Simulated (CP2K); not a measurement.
# CH5FOSn (SMILES FC[O][SnH3]): PBE0/TZV2P-MOLOPT-PBE0-GTH (core potential)

What is the energy change on altering one bond length of CH5FOSn at PBE0/TZV2P-MOLOPT-PBE0-GTH (core potential)? 

The results are computed with CP2K 2026.2.

5 further runs of the same task are left out: 5 set aside as unsound or not needed.

## (1) The molecule

The species is CH5FOSn (9 atoms), meant as a singlet with charge 0. As SMILES, `FC[O][SnH3]`. Geometry: relaxed at PBE0-D4/def2-TZVP. This is one conformer, not always the lowest.

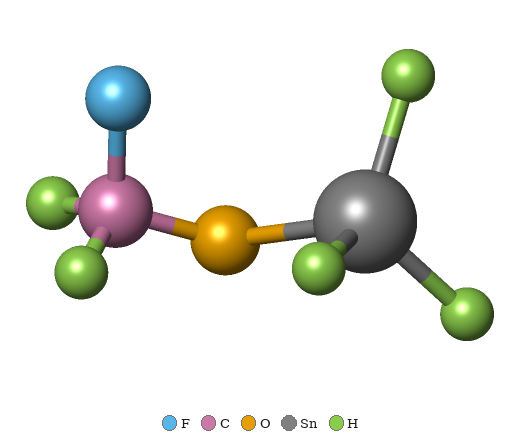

The structure, seen from a chosen angle (fluorine blue, carbon pink, oxygen amber, tin grey, hydrogen green).

## (2) The energy at PBE0/TZV2P-MOLOPT-PBE0-GTH (core potential)

run.inp reads:

```
&GLOBAL
 PROJECT run
 RUN_TYPE ENERGY
 PRINT_LEVEL MEDIUM
&END GLOBAL

&FORCE_EVAL
 METHOD QUICKSTEP
 &DFT
  BASIS_SET_FILE_NAME BASIS_MOLOPT_UZH
  BASIS_SET_FILE_NAME BASIS_ADMM_UZH
  POTENTIAL_FILE_NAME POTENTIAL_UZH
  CHARGE 0
  MULTIPLICITY 1
  &QS
   METHOD GPW
   EPS_DEFAULT 1.0E-10
  &END QS
  &MGRID
   CUTOFF 400
   REL_CUTOFF 50
   NGRIDS 4
  &END MGRID
  # isolated system
  &POISSON
   PERIODIC NONE
   POISSON_SOLVER MULTIPOLE
  &END POISSON
  &SCF
   SCF_GUESS ATOMIC
   EPS_SCF 1.0E-06
   MAX_SCF 150
   ADDED_MOS 10
   &DIAGONALIZATION
    ALGORITHM STANDARD
   &END DIAGONALIZATION
   &MIXING
    METHOD DIRECT_P_MIXING
    ALPHA 0.4
   &END MIXING
  &END SCF
  &XC
   &XC_FUNCTIONAL
    &PBE
     SCALE_X 0.75
     SCALE_C 1.0
    &END PBE
   &END XC_FUNCTIONAL
   # exact exchange
   &HF
    FRACTION 0.25
    &SCREENING
     EPS_SCHWARZ 1.0E-09
     SCREEN_ON_INITIAL_P F
    &END SCREENING
    &INTERACTION_POTENTIAL
     POTENTIAL_TYPE COULOMB
    &END INTERACTION_POTENTIAL
    &MEMORY
     MAX_MEMORY 1050
    &END MEMORY
   &END HF
  &END XC
  &AUXILIARY_DENSITY_MATRIX_METHOD
   ADMM_TYPE ADMMS
   EXCH_CORRECTION_FUNC PBEX
  &END AUXILIARY_DENSITY_MATRIX_METHOD
  &PRINT
   &MOMENTS
    PERIODIC F
    REFERENCE COM
    MAX_MOMENT 1
   &END MOMENTS
   &MO ON
    ENERGIES T
    OCCUPATION_NUMBERS T
    NDIGITS 6
    &EACH
     QS_SCF 0
    &END EACH
    ADD_LAST NUMERIC
   &END MO
   &HIRSHFELD OFF
   &END HIRSHFELD
  &END PRINT
 &END DFT
 &SUBSYS
  &CELL
   ABC [angstrom] 11.3 11.1 9.8
   PERIODIC NONE
  &END CELL
  &COORD
   F     -0.596800     1.754200     0.031500
   C     -1.291500     0.566100     0.277800
   O     -0.736000    -0.463400    -0.405000
   Sn     1.239300    -0.701500    -0.319700
   H     -1.258800     0.434000     1.369300
   H     -2.319100     0.724600    -0.066100
   H      1.690100    -0.390300     1.294800
   H      1.407800    -2.333100    -0.765300
   H      1.953500     0.363100    -1.434400
  &END COORD
  &TOPOLOGY
   &CENTER_COORDINATES
   &END CENTER_COORDINATES
  &END TOPOLOGY
  &KIND F
   BASIS_SET ORB TZV2P-MOLOPT-PBE0-GTH-q7
   BASIS_SET AUX_FIT admm-tzp-q7
   POTENTIAL GTH-PBE0-q7
  &END KIND
  &KIND C
   BASIS_SET ORB TZV2P-MOLOPT-PBE0-GTH-q4
   BASIS_SET AUX_FIT admm-tzp-q4
   POTENTIAL GTH-PBE0-q4
  &END KIND
  &KIND O
   BASIS_SET ORB TZV2P-MOLOPT-PBE0-GTH-q6
   BASIS_SET AUX_FIT admm-tzp-q6
   POTENTIAL GTH-PBE0-q6
  &END KIND
  &KIND Sn
   BASIS_SET ORB TZV2P-MOLOPT-PBE0-GTH-q4
   BASIS_SET AUX_FIT admm-tzp-q4
   POTENTIAL GTH-PBE0-q4
  &END KIND
  &KIND H
   BASIS_SET ORB TZV2P-MOLOPT-PBE0-GTH-q1
   BASIS_SET AUX_FIT admm-tzp-q1
   POTENTIAL GTH-PBE0-q1
  &END KIND
 &END SUBSYS
&END FORCE_EVAL
```

Run with:

```
$ OMP_NUM_THREADS=1 cp2k.psmp run.inp > run.out
```

Standard output:

```text
CP2K| version string:                                       CP2K version 2026.2
[...]
 GLOBAL| Method name                                                        CP2K
[...]
 GLOBAL| Run type                                                         ENERGY
[...]
 DFT| Spin restricted Kohn-Sham (RKS) calculation                            RKS
 DFT| Multiplicity                                                             1
[...]
 DFT| Charge                                                                   0
[...]
 FUNCTIONAL| PBE:
 QS| Method:                                                                 GPW
[...]
 QS| Density cutoff [a.u.]:                                                200.0
[...]
 QS| Relative density cutoff [a.u.]:                                        25.0
[...]
                             - Atoms:                                          9
[...]
                             - Spherical basis functions:                    186
[...]
 Number of electrons:                                                         26
[...]
     1 P_Mix/Diag. 0.40E+00    4.8     2.25577566       -49.9021277903 -4.99E+01
[...]
    16 DIIS/Diag.  0.64E-06    2.8     0.00000026       -52.2999471654 -3.11E-12
  *** SCF run converged in    16 steps ***
[...]
  Overlap energy of the core charge distribution:               0.00000218225608
  Self energy of the core charge distribution:               -134.55344156490165
  Core Hamiltonian energy:                                     38.14698142797851
  Hartree energy:                                              56.76937709104394
  Exchange-correlation energy:                                 -9.74602939464311
  Hartree-Fock Exchange energy:                                -2.91683690712007
  Total energy:                                               -52.29994716538629
[...]
                     Mulliken Population Analysis
 #  Atom  Element  Kind  Atomic population                           Net charge
       1     F        1          7.304920                             -0.304920
       2     C        2          3.772860                              0.227140
       3     O        3          6.531439                             -0.531439
       4     Sn       4          3.323135                              0.676865
       5     H        5          0.957477                              0.042523
       6     H        5          0.936134                              0.063866
       7     H        5          1.061876                             -0.061876
       8     H        5          1.058180                             -0.058180
       9     H        5          1.053979                             -0.053979
 # Total charge                             26.000000                 -0.000000
[...]
  Dipole moment [Debye]
    X=  0.1104054E+01 Y= -0.1115950E+01 Z=  0.7166146E+00  Total=      1.7256350
 ENERGY| Total FORCE_EVAL ( QS ) energy [hartree]            -52.299947165386293
[...]
```

Run time: 48 s. Hardware: 1 thread of Arm Neoverse V2, shared host; peak memory 1.1 GiB.

## (3) The distorted shape, same level

calc.inp reads:

```
&FORCE_EVAL
    METHOD QS
    &DFT
        BASIS_SET_FILE_NAME BASIS_MOLOPT_UZH
        BASIS_SET_FILE_NAME BASIS_ADMM_UZH
        POTENTIAL_FILE_NAME POTENTIAL_UZH
        &QS
            METHOD GPW
            EPS_DEFAULT 1.0E-10
        &END QS
        &MGRID
            CUTOFF 400
            REL_CUTOFF 50
            NGRIDS 4
        &END MGRID
        &POISSON
            PERIODIC NONE
            POISSON_SOLVER MULTIPOLE
        &END POISSON
        &SCF
            SCF_GUESS ATOMIC
            EPS_SCF 1.0E-06
            MAX_SCF 100
            ADDED_MOS 5
            &DIAGONALIZATION
                ALGORITHM STANDARD
            &END DIAGONALIZATION
            &MIXING
                METHOD DIRECT_P_MIXING
                ALPHA 0.4
            &END MIXING
        &END SCF
        &XC
            &XC_FUNCTIONAL
                &PBE
                    SCALE_X 0.75
                    SCALE_C 1.0
                &END PBE
            &END XC_FUNCTIONAL
            &HF
                FRACTION 0.25
                &SCREENING
                    EPS_SCHWARZ 1.0E-09
                &END SCREENING
                &MEMORY
                    MAX_MEMORY 1050
                &END MEMORY
            &END HF
        &END XC
        &AUXILIARY_DENSITY_MATRIX_METHOD
            ADMM_TYPE ADMMS
            EXCH_CORRECTION_FUNC PBEX
        &END AUXILIARY_DENSITY_MATRIX_METHOD
        &PRINT
            &MOMENTS
                PERIODIC F
                REFERENCE COM
                MAX_MOMENT 1
            &END MOMENTS
            &MO ON
                ENERGIES T
                OCCUPATION_NUMBERS T
                NDIGITS 6
                &EACH
                    QS_SCF 0
                &END EACH
                ADD_LAST NUMERIC
            &END MO
            &HIRSHFELD OFF
            &END HIRSHFELD
        &END PRINT
    &END DFT
    &SUBSYS
        &CELL
            ABC 12.1 11.1 11.1
            PERIODIC NONE
        &END CELL
        &COORD
            F     -1.453832     0.476691     1.369128
            C     -2.148532    -0.711409     1.615428
            O     -1.593032    -1.740909     0.932628
            Sn     0.382268    -1.979009     1.017928
            H     -2.115832    -0.843509     2.706928
            H     -3.176132    -0.552909     1.271528
            H      0.833068    -1.667809     2.632428
            H      0.550768    -3.610609     0.572328
            H      1.953500     0.363100    -1.434400
        &END COORD
        &TOPOLOGY
            &CENTER_COORDINATES
            &END CENTER_COORDINATES
        &END TOPOLOGY
        &KIND F
            BASIS_SET ORB TZV2P-MOLOPT-PBE0-GTH-q7
            BASIS_SET AUX_FIT admm-tzp-q7
            POTENTIAL GTH-PBE0-q7
        &END KIND
        &KIND C
            BASIS_SET ORB TZV2P-MOLOPT-PBE0-GTH-q4
            BASIS_SET AUX_FIT admm-tzp-q4
            POTENTIAL GTH-PBE0-q4
        &END KIND
        &KIND O
            BASIS_SET ORB TZV2P-MOLOPT-PBE0-GTH-q6
            BASIS_SET AUX_FIT admm-tzp-q6
            POTENTIAL GTH-PBE0-q6
        &END KIND
        &KIND Sn
            BASIS_SET ORB TZV2P-MOLOPT-PBE0-GTH-q4
            BASIS_SET AUX_FIT admm-tzp-q4
            POTENTIAL GTH-PBE0-q4
        &END KIND
        &KIND H
            BASIS_SET ORB TZV2P-MOLOPT-PBE0-GTH-q1
            BASIS_SET AUX_FIT admm-tzp-q1
            POTENTIAL GTH-PBE0-q1
        &END KIND
    &END SUBSYS
&END FORCE_EVAL
&GLOBAL
    PROJECT calc
    RUN_TYPE ENERGY
    PRINT_LEVEL MEDIUM
&END GLOBAL
```

Run with:

```
$ OMP_NUM_THREADS=1 cp2k.psmp -i calc.inp -o calc.out
```

Standard output (excerpt; [...] marks lines left out):

```text
CP2K| version string:                                       CP2K version 2026.2
[...]
 GLOBAL| Method name                                                        CP2K
[...]
 GLOBAL| Run type                                                         ENERGY
[...]
 DFT| Spin restricted Kohn-Sham (RKS) calculation                            RKS
 DFT| Multiplicity                                                             1
[...]
 DFT| Charge                                                                   0
[...]
 FUNCTIONAL| PBE:
 QS| Method:                                                                 GPW
[...]
 QS| Density cutoff [a.u.]:                                                200.0
[...]
 QS| Relative density cutoff [a.u.]:                                        25.0
[...]
                             - Atoms:                                          9
[...]
                             - Spherical basis functions:                    186
[...]
 Number of electrons:                                                         26
[...]
     1 P_Mix/Diag. 0.40E+00    5.3     2.42536882       -50.0269401282 -5.00E+01
[...]
    20 DIIS/Diag.  0.56E-06    3.4     0.00000099       -52.1423112438  2.63E-13
  *** SCF run converged in    20 steps ***
[...]
  Overlap energy of the core charge distribution:               0.00000164798495
  Self energy of the core charge distribution:               -134.55344156490165
  Core Hamiltonian energy:                                     37.96052852562200
  Hartree energy:                                              56.95345638615520
  Exchange-correlation energy:                                 -9.63737226105534
  Hartree-Fock Exchange energy:                                -2.86548397763301
  Total energy:                                               -52.14231124382783
[...]
                     Mulliken Population Analysis
 #  Atom  Element  Kind  Atomic population                           Net charge
       1     F        1          7.294875                             -0.294875
       2     C        2          3.771092                              0.228908
       3     O        3          6.500214                             -0.500214
[...]
  Dipole moment [Debye]
    X= -0.2793817E+00 Y= -0.2403929E+01 Z=  0.2326712E+01  Total=      3.3571593
 ENERGY| Total FORCE_EVAL ( QS ) energy [hartree]            -52.142311243827827
[...]
```

It took 71 s on 1 thread of Arm Neoverse V2, shared host; peak memory 1.3 GiB.

## (4) What came out

Level: PBE0/TZV2P-MOLOPT-PBE0-GTH (core potential).

| quantity | value |
| --- | --- |
| first shape: total energy | -52.29995 Eh |
| first shape: dipole moment | 1.73 D |
| first shape: HOMO energy | -7.95 eV |
| first shape: LUMO energy | -0.40 eV |
| first shape: HOMO–LUMO gap | 7.55 eV |
| distorted shape: total energy | -52.14231 Eh |
| distorted shape: dipole moment | 3.36 D |
| distorted shape: HOMO energy | -6.35 eV |
| distorted shape: LUMO energy | -4.26 eV |
| distorted shape: HOMO–LUMO gap | 2.09 eV |
| energy change with the Sn4–H9 bond stretched from 1.699 to 3.737 Å | 4.289 eV |

**Reading.** One bond (distorted shape) is far stretched, which a spin-restricted single reference describes badly; a broken-symmetry solution may lie lower. With the Sn4–H9 bond stretched from 1.699 to 3.737 Å the energy rises by 4.29 eV (99 kcal/mol). A restricted reference can't describe the breaking bond well at this length.
